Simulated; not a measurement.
Molecular dynamics of CH₁₁FN₂Si (part 3 of 3)

Continued. System: CH₁₁FN₂Si. Method: UHF/STO-3G. It belongs to a series of runs on one base structure; here: dynamics from the start.

Geometry of the input (Å):
```
Si -0.4953  0.6608  -1.0487
C  0.8231  -1.0598  -0.9053
H  -1.3885  -0.0857  -1.9804
H  0.1033  1.6814  -1.8963
N  -1.6566  0.8585  0.2143
H  0.7297  0.7730  1.2137
F  0.7242  1.5350  0.2792
H  0.4982  -0.8004  0.4328
N  0.5710  -0.4502  1.7211
H  0.8833  -1.0315  -1.9953
H  1.8677  -0.9654  -0.6053
H  0.4494  -2.0690  -0.7180
H  -1.5442  1.6157  0.8677
H  -2.6252  0.7416  -0.0240
H  1.3541  -0.8342  2.2238
H  -0.2942  -0.5698  2.2208
```

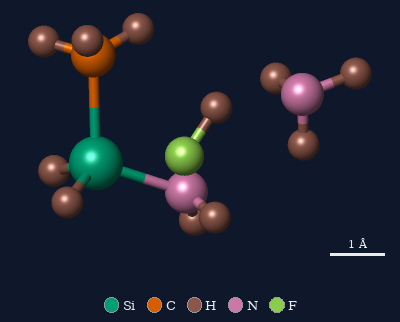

The geometry at step 88 of the log (ball-and-stick view, seen at a tilt).

### Trajectory as extended XYZ, continued
```
16
Properties=species:S:1:pos:R:3:forces:R:3 step=25 time_fs=12.5 energy=-14552.70648 temperature=2176.9
Si   -0.4852    0.5973   -1.0999   -0.4684  -0.9966  -0.9044
C     0.7391   -0.8888   -1.0248    1.2725  -1.7646  -0.9271
H    -1.4452   -0.0891   -2.0217    0.8640   1.0547   0.9410
H     0.0100    1.6894   -1.9110   -0.3010  -0.3623   0.5164
N    -1.5906    0.8099    0.2565    0.3387  -1.0160  -1.2847
H     0.7832    0.8458    1.2066   -0.2323   3.3287  -4.4131
F     0.7754    1.5390    0.3222   -0.1567  -3.1477   3.6296
H     0.8858   -0.9425    0.9905    0.3695  -0.5578  -0.2195
N     0.5113   -0.3997    1.7515   -1.1625  -3.1212   5.8210
H     0.6112   -1.5357   -1.9369    0.1443   1.3266   1.1049
H     1.8670   -0.7936   -0.9036   -2.2126   0.6601  -0.2768
H     0.4527   -1.5788   -0.2144   -0.2001   0.0940  -1.3547
H    -1.2635    1.3821    1.0333   -1.2641   0.2799  -0.1945
H    -2.6159    0.6923    0.0946    1.6303   0.7960   0.7327
H     0.9712   -0.9103    2.6492   -1.8004   2.3556  -3.0057
H    -0.5565   -0.6739    1.7815    3.1787   1.0706  -0.1649
16
Properties=species:S:1:pos:R:3:forces:R:3 step=38 time_fs=19.0 energy=-14551.83827 temperature=1711.5
Si   -0.4718    0.5317   -1.1319   -3.1847   4.8896   0.9910
C     0.6518   -0.8038   -1.1508    2.9310  -1.7832   1.7749
H    -1.5139    0.1111   -1.9335   -0.9732  -0.4555  -1.3878
H    -0.0541    1.7890   -1.6481    0.1426  -0.2913  -0.8817
N    -1.5132    0.7752    0.2674   -1.0479  -0.9404   0.5749
H     0.7626    1.0327    1.3284    0.3808   2.3877  -6.5674
F     0.7956    1.5401    0.3282    0.4006  -2.3882   5.8056
H     1.1178   -1.3961    1.4568   -2.8262   5.8551   2.2908
N     0.5068   -0.3817    1.8425   -0.6881  -8.9281   1.2808
H     0.6010   -1.5797   -1.8846    0.0557   0.4776  -1.1288
H     1.6573   -0.3780   -1.0333   -0.4021  -1.1691  -0.2531
H     0.4015   -1.3365   -0.2525    0.5798  -0.2903   0.0360
H    -1.4039    1.4029    1.0630    0.8202   0.2128  -0.5655
H    -2.5157    0.7818    0.0821    0.1327  -0.2111  -0.4149
H     0.4493   -0.6037    2.9158    0.4206   0.8105  -2.2691
H    -0.5279   -0.7139    1.5414    3.2582   1.8239   0.7144
16
Properties=species:S:1:pos:R:3:forces:R:3 step=50 time_fs=25.0 energy=-14552.98102 temperature=2330.1
Si   -0.5067    0.5219   -1.1607   -5.0854   4.5408  -2.1803
C     0.6354   -0.7811   -1.2306    0.6929  -1.0650   0.5337
H    -1.6378    0.2538   -2.0867    1.2692  -0.2084   0.7933
H    -0.0666    1.7798   -1.6500    0.2825  -0.1176  -0.5372
N    -1.4573    0.7211    0.2844    0.4171  -0.8438   1.0243
H     0.8309    1.0417    1.1438    0.3372  -0.6354   0.3733
F     0.8243    1.5502    0.3417    0.7389   0.3712   0.0252
H     1.2518   -1.2311    2.0318   -3.6294   2.5304  -0.4243
N     0.4806   -0.4465    1.9821    8.6353  -2.5735  -3.0463
H     0.5922   -1.3981   -2.0911   -0.2071  -0.7913  -0.3227
H     1.5357   -0.2741   -1.2098    2.7097   0.2594   0.0282
H     0.5132   -1.2654   -0.2990    0.4668  -1.6160   0.1848
H    -1.3377    1.4986    0.9308    0.7561   0.2216  -0.3251
H    -2.4001    0.8073   -0.0037   -2.0940  -0.2218  -0.2520
H     0.1737   -0.1708    2.8081   -2.0052   1.6115   6.9926
H    -0.2658   -0.4672    1.3832   -3.2846  -1.4621  -2.8673
16
Properties=species:S:1:pos:R:3:forces:R:3 step=62 time_fs=31.0 energy=-14552.97055 temperature=2327.9
Si   -0.5904    0.5656   -1.2099    2.0721  -0.1390  -1.1890
C     0.6812   -0.7901   -1.2924    2.5404  -1.0758  -1.0976
H    -1.5563    0.2810   -2.1540   -1.2262  -0.7545  -0.7643
H    -0.0040    1.7244   -1.8183   -0.2588   0.0588   0.5592
N    -1.4278    0.6553    0.3186   -0.4187   1.0733  -0.9175
H     0.9709    0.9580    0.9804    1.1308  -5.2380   5.7213
F     0.8674    1.5592    0.3603   -0.4001   5.2144  -5.1357
H     1.0232   -1.1161    2.4725    4.3167  -6.3735   2.7358
N     0.4748   -0.4711    2.1320   -6.2829  10.4710  -0.8070
H     0.5328   -1.3145   -2.2702    0.1233   0.2862   1.5383
H     1.7175   -0.3571   -1.3875   -1.6887  -0.4653   0.2805
H     0.7797   -1.5541   -0.4774   -0.7906   1.1367  -1.2285
H    -1.0885    1.5826    0.6477   -1.3056  -0.5032   0.6352
H    -2.4147    0.7529   -0.0061    0.3797   0.3875   1.3135
H    -0.0427    0.1478    2.8921    1.9398  -2.9984  -2.8998
H    -0.0844   -0.5529    1.2765   -0.1311  -1.0803   1.2556
16
Properties=species:S:1:pos:R:3:forces:R:3 step=75 time_fs=37.5 energy=-14552.23194 temperature=1922.8
Si   -0.6642    0.6079   -1.2841    1.6529  -4.6171  -0.7680
C     0.7654   -0.8131   -1.3817   -1.4202   1.3728  -1.6022
H    -1.6522    0.1350   -2.2652    0.6370   0.5352   0.9192
H    -0.0288    1.7305   -1.8527   -0.3708   0.7735   0.1623
N    -1.4027    0.6076    0.3358   -2.1892   3.0478  -0.3171
H     1.2105    0.7565    0.9186   -1.2646   3.1035  -1.5300
F     0.9236    1.5723    0.3853    1.5834  -2.9808   1.8706
H     0.7002   -1.1930    2.9416    0.4995  -0.2758   0.8243
N     0.4865   -0.4296    2.2842   -5.8979   0.5927  -0.4683
H     0.4717   -1.2834   -2.3057    0.4450   0.2002  -0.9408
H     1.7919   -0.4350   -1.5303   -1.0032  -0.0119   0.2734
H     0.8376   -1.7101   -0.7902   -0.4052   0.5710   1.5871
H    -1.1331    1.5806    0.6091    0.2045  -0.8742   1.0354
H    -2.4675    0.7609    0.3515    1.8513  -1.0257  -0.7852
H    -0.3695    0.2120    2.9282    4.2478  -3.9431  -4.1206
H    -0.0441   -1.0673    1.4579    1.4296   3.5318   3.8599
16
Properties=species:S:1:pos:R:3:forces:R:3 step=88 time_fs=44.0 energy=-14552.88546 temperature=2277.3
Si   -0.7065    0.5964   -1.3617    2.5644  -1.6181   2.7125
C     0.7837   -0.8087   -1.5185   -4.2556   3.2470   0.2789
H    -1.7106    0.0818   -2.2081   -0.4615   0.1693  -0.2717
H    -0.2407    1.9113   -1.7785   -0.4898  -0.8452   0.0281
N    -1.3937    0.6225    0.3361   -0.0342  -0.6531  -1.6684
H     1.3680    0.6819    0.9428   -2.5843   5.8428  -3.1080
F     0.9912    1.5806    0.4138    2.8769  -5.7435   3.3484
H     0.4640   -1.0037    3.4118    0.4637   2.3130  -2.6143
N     0.4835   -0.4234    2.4519   -3.3432  -4.7063   1.3704
H     0.5894   -1.2045   -2.4825   -0.1624  -1.2816  -0.7098
H     1.7490   -0.4117   -1.5792    1.6804   0.9790   0.4087
H     0.7217   -1.5376   -0.7334   -0.0571  -0.4403   0.0053
H    -1.1171    1.3898    0.9447    0.2322   0.3479  -0.3900
H    -2.4103    0.5004    0.4688    0.4772   0.0950  -0.6334
H    -0.4271    0.0714    2.5097    0.4961   1.7259   1.1562
H    -0.0670   -1.1717    1.8858    2.5973   0.5683   0.0871
16
Properties=species:S:1:pos:R:3:forces:R:3 step=100 time_fs=50.0 energy=-14552.83651 temperature=2250.0
Si   -0.7194    0.5601   -1.4029   -1.0586  -0.6017   2.1519
C     0.7191   -0.7249   -1.6530    0.0603   0.3151   1.2049
H    -1.8465    0.1070   -2.1941    0.5568   0.0604   0.4416
H    -0.5441    1.9202   -1.7332    0.8059   0.2085  -0.6144
N    -1.3791    0.6353    0.2988    2.4866  -1.1421  -3.9483
H     1.4059    0.7415    1.0351   -2.0798   4.9818  -3.2936
F     1.0647    1.5825    0.4410    2.3453  -4.9879   3.4703
H     0.4762   -0.5594    3.6710    0.1037  -0.7934  -2.7385
N     0.4243   -0.4595    2.6078    5.8532   1.9090   6.6129
H     0.7366   -1.3519   -2.5979   -0.4421   1.2873   1.8217
H     1.7285   -0.2845   -1.5039   -1.1173  -0.1914  -0.5603
H     0.5915   -1.3628   -0.7466    0.2060   0.0004  -1.5044
H    -1.0554    1.1854    1.0692    0.0433   0.6778  -0.0777
H    -2.2828    0.2649    0.3869   -1.9925  -0.4879   0.8273
H    -0.2290    0.2017    2.4735   -4.4143   3.4713  -1.5384
H     0.3004   -1.2547    2.1136   -1.3566  -4.7069  -2.2549
16
Properties=species:S:1:pos:R:3:forces:R:3 step=112 time_fs=56.0 energy=-14552.33445 temperature=1970.6
Si   -0.7399    0.5211   -1.4197   -2.6632   2.5910  -0.5947
C     0.6372   -0.6092   -1.7502    1.7180  -0.5971   2.3791
H    -1.9116    0.1146   -2.1082    0.0187  -0.5550  -0.2492
H    -0.6147    1.8933   -1.8497    0.8347  -0.6167  -0.0086
N    -1.3477    0.6126    0.1911   -0.6165  -0.8290   1.0940
H     1.3784    0.9442    1.0716    1.2675  -3.1123   2.9738
F     1.1466    1.5764    0.4741   -0.9707   3.0675  -2.9402
H     0.4605   -0.3805    3.7811   -0.2647  -0.1043   0.8562
N     0.3931   -0.4789    2.7865   -1.4242   4.2717  -3.7470
H     0.7463   -1.3139   -2.5329   -0.3881   0.6414  -2.0902
H     1.5910   -0.1169   -1.5369   -0.3740  -0.4567  -0.4685
H     0.5018   -1.3246   -0.9675    0.3625  -0.2810   1.2388
H    -1.0221    1.1273    1.0136    0.0171   0.1233  -1.3628
H    -2.1973    0.0982    0.4456    0.6010   0.2544  -0.3363
H    -0.2020    0.4250    2.2524    3.1434  -6.5265   3.0961
H     0.5527   -1.4515    2.4184   -1.2614   2.1292   0.1593
16
Properties=species:S:1:pos:R:3:forces:R:3 step=125 time_fs=62.5 energy=-14551.85163 temperature=1731.6
Si   -0.7979    0.5075   -1.4469   -1.4930   0.9358  -3.9360
C     0.5881   -0.5335   -1.7985    0.8873  -1.1609  -0.2202
H    -1.9335   -0.0362   -2.1031   -0.0051   0.0395  -0.5779
H    -0.4190    1.7510   -2.0005   -0.4609   0.6505   0.1950
N    -1.3233    0.5639    0.0835   -1.0112   0.4573   5.0800
H     1.4236    1.0814    1.1472    3.1030  -7.9000  10.2739
F     1.2372    1.5736    0.5092   -3.0033   7.8657 -10.1413
H     0.3141   -0.2353    3.9113   -1.7179   0.9863   3.8904
N     0.3979   -0.4633    2.9853   -0.5851  -1.9979 -12.4218
H     0.5785   -0.9058   -2.8071   -0.1868  -0.6204   0.0774
H     1.4857    0.0027   -1.6998    1.3630   0.6364   0.3359
H     0.5709   -1.2910   -1.0504    0.5305  -1.2510  -0.1580
H    -0.9029    1.2364    0.7414   -0.9162  -0.8642  -0.3887
H    -2.0392   -0.0745    0.4855    1.1589   1.2903  -0.5084
H    -0.2323   -0.0206    2.0564    2.7945  -1.9405   6.5635
H     0.5248   -1.5035    2.7116   -0.4579   2.8732   1.9362
16
Properties=species:S:1:pos:R:3:forces:R:3 step=138 time_fs=69.0 energy=-14553.53636 temperature=2620.2
Si   -0.8789    0.5092   -1.5219    0.1055  -1.4311  -2.0255
C     0.5999   -0.5019   -1.8496    0.8834  -1.2374  -1.5431
H    -1.9246   -0.1707   -2.2842    0.4549   1.0124   0.4190
H    -0.3963    1.7502   -2.0551   -1.0685   0.1726   0.2917
N    -1.3084    0.5350    0.0654   -1.2897   0.4691   1.8972
H     1.5221    1.1457    1.3266    0.6206  -1.5364   2.6344
F     1.3276    1.5744    0.5414   -0.6427   1.5012  -2.5050
H    -0.0869   -0.1414    3.9040    0.2046   1.2473   3.5648
N     0.4368   -0.4589    3.1198    0.1535  -1.8548  -0.0642
H     0.3789   -0.5940   -2.9399    1.3706  -1.2039   1.0902
H     1.4954    0.1063   -1.7964   -0.0066  -0.2002   0.2306
H     0.8136   -1.4831   -1.3328   -0.8666   1.6699  -1.2382
H    -0.9155    1.2838    0.6042   -0.1461  -0.0992   1.0711
H    -1.8733   -0.1607    0.5578    0.5110   0.8000  -0.2545
H    -0.3923   -0.3308    2.5574   -0.5743  -0.5284  -2.8478
H     0.4137   -1.5010    3.3264    0.2903   1.2188  -0.7206
16
Properties=species:S:1:pos:R:3:forces:R:3 step=150 time_fs=75.0 energy=-14552.99796 temperature=2342.9
Si   -0.9483    0.4978   -1.6124    1.9961  -0.4383   2.6876
C     0.6349   -0.4800   -1.9346    0.0547   0.8578  -2.9481
H    -1.9222   -0.0702   -2.4281   -1.0685  -0.3783  -0.1977
H    -0.7035    1.8432   -2.0206   -0.0499  -0.1455  -0.0195
N    -1.3114    0.5375    0.0952   -0.6453   0.0433  -2.0602
H     1.6115    1.1839    1.5699   -1.2622   2.2760  -6.0554
F     1.4111    1.5758    0.5693    1.2730  -2.3071   6.1476
H    -0.2081    0.0488    4.0849    3.0376  -1.2055  -3.4326
N     0.4359   -0.4673    3.2677   -4.0773   2.7569   3.9726
H     0.5452   -0.6649   -3.0019    0.3751   1.2203  -0.6030
H     1.5261    0.1493   -1.7985   -0.5631  -0.7684   0.1487
H     0.8547   -1.5070   -1.7422   -0.3524  -0.4165   2.4480
H    -1.0081    1.2342    0.7236    0.8960   1.5521   0.3699
H    -1.7226   -0.1753    0.6425   -0.7231  -1.5715   0.1227
H    -0.3516   -0.6612    2.6261   -0.0056   0.2452  -1.0270
H     0.4110   -1.3624    3.7495    1.1150  -1.7206   0.4464
```

The run behind this (16 atoms in its input) took 2.4 min (wall time) on one thread of Arm Neoverse V2. The command was `dft run input.yaml --threads 1 --pin off --max-ram 2048MiB --backend cpu --events-out ev --progress --plain --runs-dir out`. The host was shared, so the time is rough. The program was a development build.
